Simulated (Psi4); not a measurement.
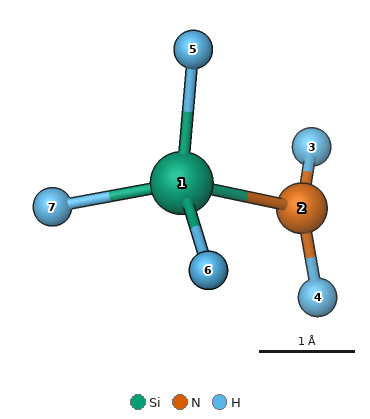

Figure 1. The structure (ball-and-stick view, seen at a tilt; atoms are numbered from 1 in the order of the input).

**Excited-state calculation of SiNH₅**

SiNH₅ (Si(NH2)H3), computed with TDA (EDF1)/aug-cc-pCVDZ, RKS (Psi4 1.11).

The geometry comes from this level: GFN2-xTB.

The program's output:
```
Psi4 1.11 release

   => Loading Basis Set <=

    Name: AUG-CC-PCVDZ
    Role: ORBITAL
    Keyword: BASIS

         ---------------------------------------------------------
                                   SCF
                              RKS Reference
                        1 Threads,   1525 MiB Core
         ---------------------------------------------------------

  ==> Geometry <==

    Molecular point group: c1
    Full point group: C1

    Geometry (in Angstrom), charge = 0, multiplicity = 1:

       Center              X                  Y                   Z               Mass
    ------------   -----------------  -----------------  -----------------  -----------------
         SI           0.011206474212     0.004510623917    -0.577977142518    27.976926534650
         N            0.011206474212     0.004510623917     1.145052857482    14.003074004430
         H            0.011206474212    -0.879660464665     1.627462966709     1.007825032230
         H           -0.592735693256     0.650434859926     1.626773243096     1.007825032230
         H            1.081285104862    -0.914936873743    -0.955159498896     1.007825032230
         H            0.279997242888     1.389364660744    -0.958206737792     1.007825032230
         H           -1.246548235422    -0.433087964436    -1.206159930906     1.007825032230

  Running in c1 symmetry.

  Rotational constants: A =      2.29409  B =      0.42830  C =      0.41383 [cm^-1]
  Rotational constants: A =  68775.18794  B =  12840.21370  C =  12406.28381 [MHz]
  Nuclear repulsion =   65.167410229587844

  Charge       = 0
  Multiplicity = 1
  Electrons    = 26
  Nalpha       = 13
  Nbeta        = 13

  ==> Algorithm <==

  SCF Algorithm Type is DF.
  DIIS enabled.
  MOM disabled.
  Fractional occupation disabled.
  Guess Type is SAD.
  Energy threshold   = 1.00e-06
  Density threshold  = 1.00e-06
  Integral threshold = 1.00e-12

  ==> Primary Basis <==

  Basis Set: AUG-CC-PCVDZ
    Blend: AUG-CC-PCVDZ
    Number of shells: 50
    Number of basis functions: 108
    Number of Cartesian functions: 113
    Spherical Harmonics?: true
    Max angular momentum: 2

  ==> DFT Potential <==

   => LibXC <=

    Version 7.1.2

   => Composite Functional: EDF1 <=

    EDF1 GGA Exchange-Correlation Functional

    Deriv               =              1
    GGA                 =           TRUE
    Meta                =          FALSE

    Exchange Hybrid     =          FALSE
    MP2 Hybrid          =          FALSE

   => Exchange Functionals <=

    -0.9228   Slater exchange
    10.4017         Becke 88
    -8.4479         Becke 88

   => Correlation Functionals <=

    1.0000   Lee, Yang & Parr

   => LibXC Density Thresholds  <==

    XC_GGA_XC_EDF1:  1.00E-15

   => Molecular Quadrature <=

    Radial Scheme          =       TREUTLER
    Pruning Scheme         =           NONE
    Nuclear Scheme         =       TREUTLER

    Blocking Scheme        =         OCTREE
    BS radius alpha        =              1
    Pruning alpha          =              1
    Radial Points          =             75
    Spherical Points       =            302
    Total Points           =         153399
    Total Blocks           =           1215
    Max Points             =            256
    Max Functions          =            108
    Weights Tolerance      =       1.00E-15

   => Loading Basis Set <=

    Name: (AUG-CC-PCVDZ AUX)
    Role: JKFIT
    Keyword: DF_BASIS_SCF

  ==> Integral Setup <==

  DFHelper Memory: AOs need 0.029 GiB; user supplied 0.686 GiB.
  SCF_SUBTYPE=INCORE selected. In-core MEM_DF algorithm will be used.
  Using in-core AOs.

  ==> MemDFJK: Density-Fitted J/K Matrices <==

    J tasked:                   Yes
    K tasked:                    No
    wK tasked:                   No
    Memory [MiB]:               702
    Algorithm:                 Core
    Schwarz Cutoff:           1E-12
    Mask sparsity (%):       0.3944
    Fitting Condition:        1E-10

   => Auxiliary Basis Set <=

  Basis Set: (AUG-CC-PCVDZ AUX)
    Blend: DEF2-UNIVERSAL-JKFIT
    Number of shells: 93
    Number of basis functions: 295
    Number of Cartesian functions: 348
    Spherical Harmonics?: true
    Max angular momentum: 4

  Cached 100.0% of DFT collocation blocks in 0.432 [GiB].

  Minimum eigenvalue in the overlap matrix is 3.5492741416E-04.
  Reciprocal condition number of the overlap matrix is 3.7170005045E-05.
    Using symmetric orthogonalization.

  ==> Pre-Iterations <==

  SCF Guess: Superposition of Atomic Densities via on-the-fly atomic UHF (no occupation information).

   -------------------------
    Irrep   Nso     Nmo
   -------------------------
     A        108     108
   -------------------------
    Total     108     108
   -------------------------

  ==> Iterations <==

                           Total Energy        Delta E     RMS |[F,P]|

   @DF-RKS iter SAD:  -346.84360138683132   -3.46844e+02   0.00000e+00
   @DF-RKS iter   1:  -346.89625122811640   -3.46896e+02   9.24759e-03 ADIIS+DIIS
   @DF-RKS iter   2:  -346.89625122811640    0.00000e+00   1.66498e-02 EDIIS+DIIS
   @DF-RKS iter   3:  -347.23738552456052   -3.41134e-01   3.55685e-03 EDIIS+DIIS
   @DF-RKS iter   4:  -347.31501316526300   -7.76276e-02   8.23483e-04 ADIIS+DIIS
   @DF-RKS iter   5:  -347.31896541148569   -3.95225e-03   2.52604e-04 ADIIS+DIIS
   @DF-RKS iter   6:  -347.31934968461667   -3.84273e-04   6.99163e-05 ADIIS+DIIS
   @DF-RKS iter   7:  -347.31937990283399   -3.02182e-05   9.51361e-06 DIIS
   @DF-RKS iter   8:  -347.31938036305388   -4.60220e-07   3.23117e-06 DIIS
   @DF-RKS iter   9:  -347.31938041129661   -4.82427e-08   2.50364e-06 DIIS
   @DF-RKS iter  10:  -347.31938044254804   -3.12514e-08   3.47278e-07 Converged
  Energy and wave function converged.

  ==> Post-Iterations <==

   Electrons on quadrature grid:
      Ntotal   =   25.9999940808 ; deviation = -5.919e-06

    Orbital Energies [Eh]
    ---------------------

    Doubly Occupied:

       1A    -65.416062     2A    -13.988725     3A     -5.067770
       4A     -3.476636     5A     -3.475126     6A     -3.474785
       7A     -0.775906     8A     -0.488323     9A     -0.440692
      10A     -0.354240    11A     -0.308535    12A     -0.302412
      13A     -0.217265

    Virtual:

      14A     -0.029033    15A     -0.003395    16A      0.010354
      17A      0.018571    18A      0.022736    19A      0.027128
      20A      0.036229    21A      0.040407    22A      0.072970
      23A      0.081877    24A      0.089350    25A      0.092253
      26A      0.107640    27A      0.113899    28A      0.125018
      29A      0.137282    30A      0.140959    31A      0.147944
      32A      0.199893    33A      0.211313    34A      0.219450
      35A      0.249607    36A      0.260067    37A      0.284886
      38A      0.307458    39A      0.331834    40A      0.341591
      41A      0.346819    42A      0.357485    43A      0.388565
      44A      0.395528    45A      0.399939    46A      0.410631
      47A      0.425278    48A      0.437351    49A      0.440047
      50A      0.459117    51A      0.491646    52A      0.505752
      53A      0.519121    54A      0.526540    55A      0.528379
      56A      0.587077    57A      0.594621    58A      0.637017
      59A      0.689717    60A      0.703883    61A      0.745503
      62A      0.761600    63A      0.804118    64A      0.832822
      65A      0.838455    66A      0.920460    67A      0.968345
      68A      1.046815    69A      1.054585    70A      1.124712
      71A      1.150080    72A      1.180307    73A      1.489144
      74A      1.571510    75A      1.582330    76A      1.653466
      77A      1.654648    78A      1.694837    79A      1.758864
      80A      1.799652    81A      1.808836    82A      1.829883
      83A      1.830948    84A      1.858420    85A      1.913224
      86A      2.005072    87A      2.006250    88A      2.064825
      89A      2.136070    90A      2.143807    91A      2.363757
      92A      2.370766    93A      2.479032    94A      2.868480
      95A      3.084133    96A      6.601334    97A      6.668156
      98A      6.845665    99A      9.548685   100A      9.558519
     101A      9.565543   102A      9.569879   103A      9.571214
     104A     10.796349   105A     25.554294   106A     29.303988
     107A     29.821095   108A     30.038690

    Final Occupation by Irrep:
              A
    DOCC [    13 ]
    NA   [    13 ]
    NB   [    13 ]

  @DF-RKS Final Energy:  -347.31938044254827

   => Energetics <=

    Nuclear Repulsion Energy =             65.1674102295878441
    One-Electron Energy =                -608.2261313997819343
    Two-Electron Energy =                 225.5503257613831636
    DFT Exchange-Correlation Energy =     -29.8109850337373885
    Empirical Dispersion Energy =           0.0000000000000000
    VV10 Nonlocal Energy =                  0.0000000000000000
    Total Energy =                       -347.3193804425482654

Computation Completed

Properties will be evaluated at   0.000000,   0.000000,   0.000000 [a0]

Properties computed using the SCF density matrix

 Multipole Moments:

 ------------------------------------------------------------------------------------
     Multipole            Electronic (a.u.)      Nuclear  (a.u.)        Total (a.u.)
 ------------------------------------------------------------------------------------

 L = 1.  Multiply by 2.5417464519 to convert [e a0] to [Debye]
 Dipole X            :          0.1402039           -0.4373944           -0.2971905
 Dipole Y            :          0.0585254           -0.1760520           -0.1175265
 Dipole Z            :          0.1774970            0.1103601            0.2878571
 Magnitude           :                                                    0.4301121

 ------------------------------------------------------------------------------------

	total time  =          5 seconds =       0.08 minutes

******************************************************************************************
**********                               WARNING                                **********
**********       The names of excited state variables changed between 1.5       **********
**********     and 1.6. For a quick solution, remove the symmetry specifier     **********
**********   from the variable name. For full details, see 'Notes on Psivars'   **********
**********                        in the documentation.                         **********
******************************************************************************************

         ---------------------------------------------------------
                         TDSCF excitation energies
         ---------------------------------------------------------

  ==> Options <==

     Residual threshold  : 1.0000e-04
     Initial guess       : denominators
     Reference           : RHF
     Solver type         : TDA (Davidson)

  ==> Requested Excitations <==

      8 singlet states with A symmetry

  ==> Seeking the lowest 8 singlet states with A symmetry

                         Generalized Davidson Solver

  ==> Options <==

    Max number of iterations        = 60
    Eigenvector tolerance           = 1.0000e-04
    Max number of expansion vectors = 1600

  => Iterations <=
                           Max[D[value]]     Max[|R|]   # vectors
  DavidsonSolver iter   1:   2.59227e-01  4.13166e-02     32
  DavidsonSolver iter   2:   2.25686e-03  4.61068e-03     40
  DavidsonSolver iter   3:   1.65364e-05  4.54526e-04     48
  DavidsonSolver iter   4:   1.91451e-07  5.45298e-05     56      Converged

******************************************************************************************
**********                               WARNING                                **********
**********  Length-gauge rotatory strengths are **NOT** gauge-origin invariant  **********
******************************************************************************************

                                    Excitation Energy         Total Energy        Oscillator Strength             Rotatory Strength
     #   Sym: GS->ES (Trans)        au              eV              au          au (length)    au (velocity)    au (length)    au (velocity)
    ---- -------------------- --------------- --------------- --------------- --------------- --------------- --------------- ---------------
     1        A->A (1 A)       0.19077         5.19115        -347.12861       0.0163          0.0125         -0.0003          0.0000
     2        A->A (1 A)       0.21509         5.85279        -347.10429       0.0250          0.0205          0.0002          0.0003
     3        A->A (1 A)       0.22707         6.17883        -347.09231       0.0007          0.0003         -0.0005         -0.0007
     4        A->A (1 A)       0.23604         6.42308        -347.08334       0.0088          0.0034         -0.0019         -0.0011
     5        A->A (1 A)       0.24063         6.54781        -347.07875       0.0133          0.0160          0.0007          0.0007
     6        A->A (1 A)       0.24417         6.64418        -347.07521       0.0021          0.0019          0.0005         -0.0003
     7        A->A (1 A)       0.25659         6.98220        -347.06279       0.0187          0.0088         -0.0006          0.0060
     8        A->A (1 A)       0.25696         6.99232        -347.06242       0.0072          0.0037          0.0017         -0.0036

Contributing excitations
Only contributions with abs(coeff) > 1.00e-01 will be printed:

Excited State    1 (1 A):   0.19077 au   238.84 nm f = 0.0163
  Sums of squares: Xssq =  1.000000e+00
     13a  ->  14a     0.995546 (99.111%)

Excited State    2 (1 A):   0.21509 au   211.84 nm f = 0.0250
  Sums of squares: Xssq =  1.000000e+00
     13a  ->  15a    -0.994685 (98.940%)

Excited State    3 (1 A):   0.22707 au   200.66 nm f = 0.0007
  Sums of squares: Xssq =  1.000000e+00
     13a  ->  16a     0.999618 (99.924%)

Excited State    4 (1 A):   0.23604 au   193.03 nm f = 0.0088
  Sums of squares: Xssq =  1.000000e+00
     13a  ->  17a     0.977622 (95.574%)
     13a  ->  18a     0.188733 ( 3.562%)

Excited State    5 (1 A):   0.24063 au   189.35 nm f = 0.0133
  Sums of squares: Xssq =  1.000000e+00
     13a  ->  17a    -0.173554 ( 3.012%)
     13a  ->  18a     0.970165 (94.122%)
     13a  ->  20a     0.149854 ( 2.246%)

Excited State    6 (1 A):   0.24417 au   186.61 nm f = 0.0021
  Sums of squares: Xssq =  1.000000e+00
     13a  ->  19a     0.998035 (99.607%)

Excited State    7 (1 A):   0.25659 au   177.57 nm f = 0.0187
  Sums of squares: Xssq =  1.000000e+00
     13a  ->  18a     0.106445 ( 1.133%)
     13a  ->  20a    -0.853381 (72.826%)
     13a  ->  21a     0.485188 (23.541%)

Excited State    8 (1 A):   0.25696 au   177.31 nm f = 0.0072
  Sums of squares: Xssq =  1.000000e+00
     13a  ->  20a     0.471714 (22.251%)
     13a  ->  21a     0.873374 (76.278%)

******************************************************************************************
**********                               WARNING                                **********
**********       The names of excited state variables changed between 1.5       **********
**********     and 1.6. For a quick solution, remove the symmetry specifier     **********
**********   from the variable name. For full details, see 'Notes on Psivars'   **********
**********                        in the documentation.                         **********
******************************************************************************************

  Variable Map:
  ----------------------------------------------------------------------------
  "CURRENT ENERGY"              =>    -347.319380442548
  "CURRENT REFERENCE ENERGY"    =>    -347.319380442548
  "DFT FUNCTIONAL TOTAL ENERGY" =>    -347.319380442548
  "DFT TOTAL ENERGY"            =>    -347.319380442548
  "DFT VV10 ENERGY"             =>       0.000000000000
  "DFT XC ENERGY"               =>     -29.810985033737
  "GRID ELECTRONS ALPHA"        =>      12.999997040410
  "GRID ELECTRONS BETA"         =>      12.999997040410
  "GRID ELECTRONS TOTAL"        =>      25.999994080821
  "NUCLEAR REPULSION ENERGY"    =>      65.167410229588
  "ONE-ELECTRON ENERGY"         =>    -608.226131399782
  "SCF ITERATION ENERGY"        =>    -347.319380442548
  "SCF ITERATIONS"              =>      10.000000000000
  "SCF TOTAL ENERGY"            =>    -347.319380442548
  "TWO-ELECTRON ENERGY"         =>     225.550325761383
  "XC GRID RADIAL POINTS"       =>      75.000000000000
  "XC GRID SPHERICAL POINTS"    =>     302.000000000000
  "XC GRID TOTAL POINTS"        =>  153399.000000000000

  Array Variable Map:
  ----------------------------------------------------------------------------
  "CURRENT DIPOLE"              =>      -0.297190500602 ... 0.287857131344 1 by 3
  "SCF DIPOLE"                  =>      -0.297190500602 ... 0.287857131344 1 by 3
  "SCF TOTAL ENERGIES"          =>    -347.319380442548 ... -347.319380442548 1 by 1

    Psi4 run time: 0:00:18.44
```

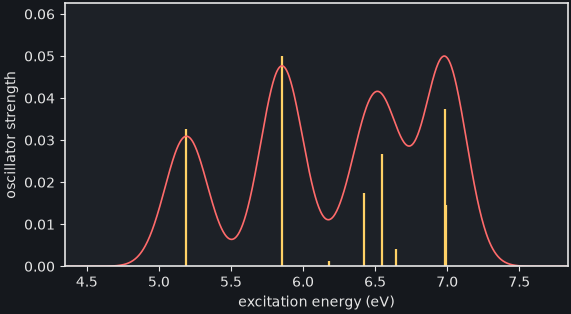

Figure 2. Computed excitations as sticks (degenerate states added up, dark ones marked on the axis), with a Gaussian envelope of 0.35 eV full width at half maximum, scaled to the tallest. Of the 16 states the lowest lies at 5.19 eV (f = 0.016); the strongest line is at 5.85 eV, or 212 nm (f = 0.050, summed over 2 states that lie within 0.004 eV).

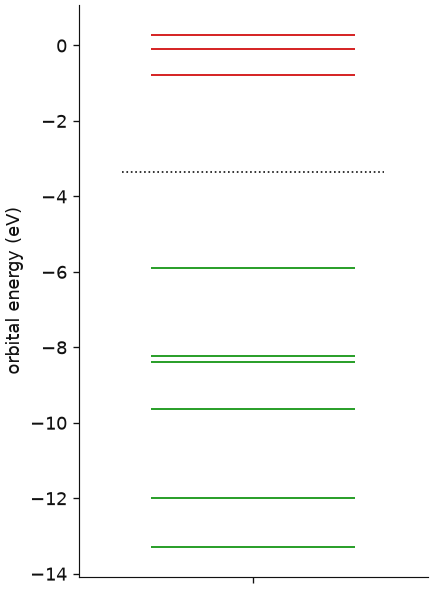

Figure 3. Orbital energies near the frontier; the dotted line parts filled from empty levels, and levels within 0.02 eV of each other stand side by side. Highest filled −5.91 eV, lowest empty −0.79 eV, 5.12 eV apart.

This output came from the following input.

The input (h5nsi.inp):
```python
memory 1600 mb

molecule system {
  Si
  N 1 1.72303
  H 2 1.007213 1 118.6172
  H 2 1.006985 3 109.50945 1 140.4847
  H 1 1.460383 2 104.96781 4 173.74648
  H 1 1.461042 5 113.25 2 114.08283
  H 1 1.472431 5 109.18425 6 121.82007
}

set basis aug-cc-pCVDZ
set save_jk true
set orbital_optimizer_package ooo
set dft_pruning_scheme none

from psi4.driver.procrouting.response.scf_response import tdscf_excitations
e, wfn = energy("edf1", return_wfn=True)
states = tdscf_excitations(wfn, states=8, tda=True)
print_variables()
```

Launch command:
```bash
psi4 -n 1 h5nsi.inp h5nsi.out
```

Summary:

```json
{"quantity": "outcome", "value": "converged"}
{"quantity": "total energy", "value": "−347.319380 hartree"}
{"quantity": "basis functions", "value": "108"}
{"quantity": "HOMO", "value": "−5.91 eV"}
{"quantity": "LUMO", "value": "−0.79 eV"}
{"quantity": "dipole moment", "value": "1.09 D"}
{"quantity": "lowest excitation", "value": "5.19 eV"}
{"quantity": "hardware", "value": "1 thread of Intel Xeon (Granite Rapids), 192 GiB of memory available, shared host"}
{"quantity": "wall time", "value": "20 s"}
{"quantity": "peak memory", "value": "0.7 GiB"}
```

Notes:

Settings chosen away from the usual ones: orbital_optimizer_package set to ooo; dft_pruning_scheme set to none.
